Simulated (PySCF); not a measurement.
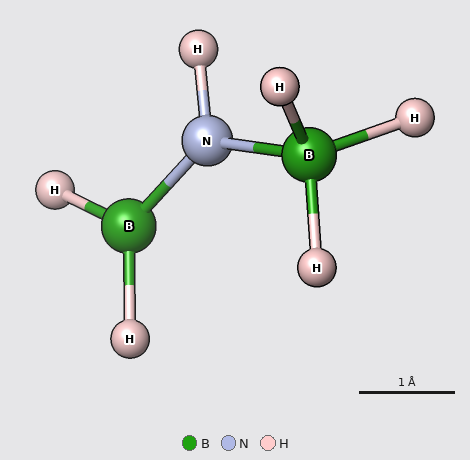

Figure 1. The input geometry (ball-and-stick view, seen at a tilt).

## Run report: B2NH6 (charge −1), NMR shielding calculation

- system: B2NH6, charge −1, SMILES BN[BH3-]
- method: GIAO PBE0/pcSseg-1 NMR shielding, non-relativistic, gas phase (PySCF 2.14.0)

The geometry comes from this level: PBE0-D3(BJ)/ma-def2-SVP. Figures and captions count atoms from 1; the log counts them from 0 in places.

Input:
```
{"job": {"kind": "nmr", "xc": "PBE0", "basis": "pcSseg-1", "pop": false}, "charge": -1, "multiplicity": 1}
B      1.339365     0.047550    -0.000029
N      0.056451    -0.357849     0.291912
B     -1.337396     0.312338     0.103948
H      2.295434    -0.687824     0.251448
H      1.559320     1.136217    -0.510651
H     -0.012221    -1.279940     0.714258
H     -1.207000     1.433624    -0.413871
H     -2.060312    -0.408962    -0.624254
H     -1.908800     0.422552     1.214990
```

The first line tells a small driver script what to run in PySCF; the rest is the geometry in Å.

Hardware: 1 CPU thread, shared host.

Run as:
```bash
OMP_NUM_THREADS=1 python <driver script> task.json out
```

What the program printed:
```
coarse grid: 6960 points
cycle   1  E = -107.8760274692  dE = -9.851e-02  |g| = 4.801e-01  |ddm| = 2.290e+00
cycle   2  E = -107.8230040788  dE =  5.302e-02  |g| = 7.095e-01  |ddm| = 1.350e+00
cycle   3  E = -107.9530768440  dE = -1.301e-01  |g| = 1.296e-01  |ddm| = 7.080e-01
cycle   4  E = -107.9572944425  dE = -4.218e-03  |g| = 1.666e-02  |ddm| = 1.039e-01
cycle   5  E = -107.9573591928  dE = -6.475e-05  |g| = 3.310e-03  |ddm| = 1.676e-02
cycle   6  E = -107.9573620463  dE = -2.853e-06  |g| = 1.032e-03  |ddm| = 3.940e-03
final grid: 65640 points
cycle   7  E = -107.9713188888  dE = -1.590e-05  |g| = 5.418e-03  |ddm| = 1.493e-02
cycle   8  E = -107.9713081683  dE =  1.072e-05  |g| = 8.798e-03  |ddm| = 1.091e-02
cycle   9  E = -107.9713261686  dE = -1.800e-05  |g| = 8.218e-04  |ddm| = 6.414e-03
cycle  10  E = -107.9713263569  dE = -1.883e-07  |g| = 7.298e-05  |ddm| = 7.646e-04
cycle  11  E = -107.9713263583  dE = -1.451e-09  |g| = 1.723e-05  |ddm| = 8.897e-05
cycle  12  E = -107.9713263584  dE = -7.890e-11  |g| = 6.373e-06  |ddm| = 2.303e-05
```

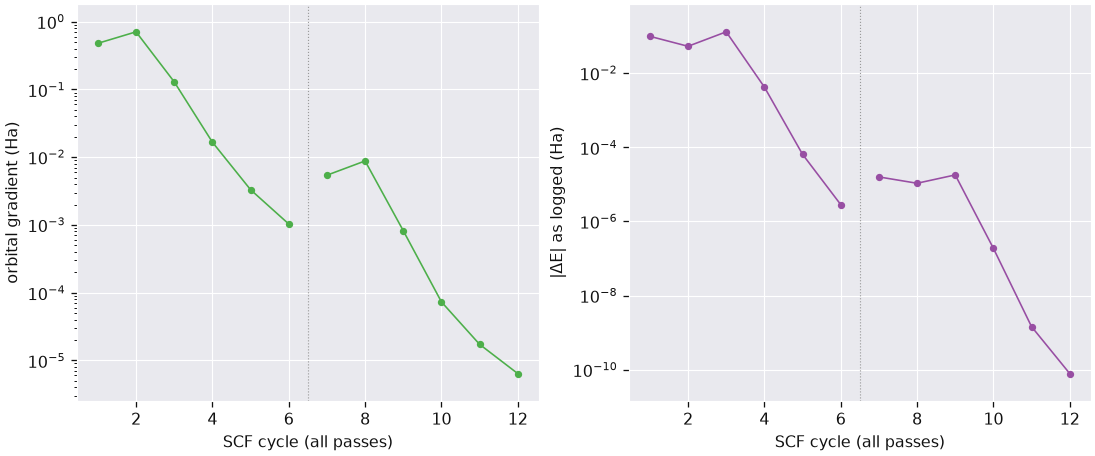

Figure 2. Convergence of the self-consistent field: orbital gradient and size of the energy change against the SCF cycle. The dotted line marks the change from a coarse to the final integration grid. The first 6 cycles use a coarse grid, the final grid takes over at cycle 7, and the field converges after 12 cycles in all.

```
converged SCF energy = -107.9713263584

GIAO shielding tensors (ppm)
atom      isotropic    diamagn.    paramagn.     s11        s22        s33       span
  0 B       70.310     195.202    -124.891     23.857     75.149    111.926     88.069
  1 N       74.399     316.019    -241.619    -90.455     84.704    228.948    319.403
  2 B      124.261     184.526     -60.265    111.729    112.023    149.031     37.302
  3 H       27.081      30.455      -3.374     25.153     26.887     29.202      4.048
  4 H       26.809      30.997      -4.188     25.115     27.054     28.258      3.142
  5 H       26.302      31.354      -5.052     22.827     26.172     29.908      7.081
  6 H       28.988      29.605      -0.617     27.437     28.041     31.486      4.049
  7 H       29.054      29.229      -0.174     26.679     27.916     32.568      5.889
  8 H       29.056      29.134      -0.079     26.683     27.917     32.567      5.884
```

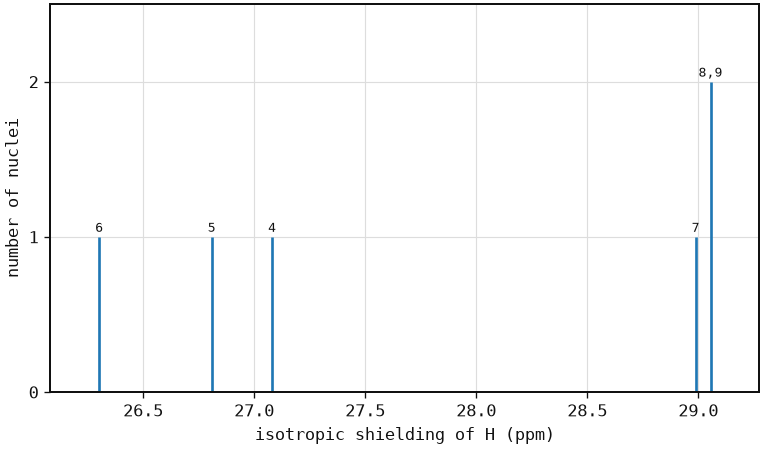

Figure 3. Isotropic shieldings of the hydrogen nuclei in this fixed geometry, labelled by atom number; shielding grows to the right, so chemical shift grows to the left. The least shielded is H6 (26.3 ppm), the most shielded H9 (29.1 ppm).

Results in brief:

- outcome: converged
- total energy: −107.971326 hartree
- HOMO: −1.51 eV
- LUMO: 5.20 eV
- isotropic shielding, B: 70.3 to 124.3 ppm
- isotropic shielding, N: 74.4 ppm
- isotropic shielding, H: 26.3 to 29.1 ppm
- wall time: 2 s
- peak memory: 0.4 GiB

Hardware used: one thread of Arm Neoverse V2. The machine was shared with other jobs.
